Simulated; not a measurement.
Ti (P6_3/mmc, No. 194): the input geometry of a calculation.

Space group P6_3/mmc (No. 194). a = 2.941 Å, b = 2.941 Å, c = 4.649 Å, α = 90.00°, β = 90.00°, γ = 120.00°
```
atom  site  symmetry       x       y       z
  Ti    2d      -6m2  0.3333  0.6667  0.7500
```

> What will a Z-contrast image along [001] show? The image is simulated as a sum over atoms of Z^1.7, blurred by a 1.09 Å probe (no channelling). The probe carries 25 % of its weight in a tail 2.5 times as wide. Shot noise was added.

The columns repeat on a hexagonal net with a repeat of 2.94 Å (plane group p6mm). All columns are alike (Ti). The shortest distance between visible columns is 1.70 Å in projection. Along the beam the structure repeats every 4.65 Å (by the cell; the image doesn't show it).

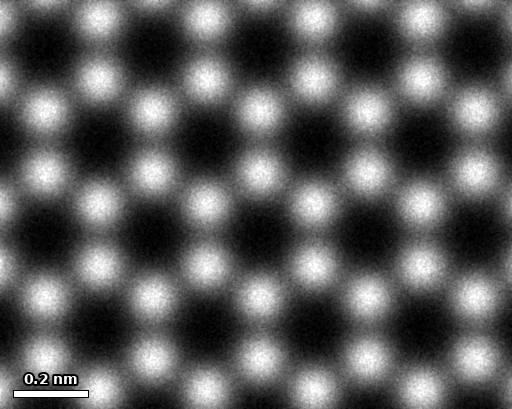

The simulated image.

Time and hardware: a run of the calculation behind this (2 atoms in its input, 3 SCF iterations) took 68 s on 4 threads (processor not recorded). The program was a development build.
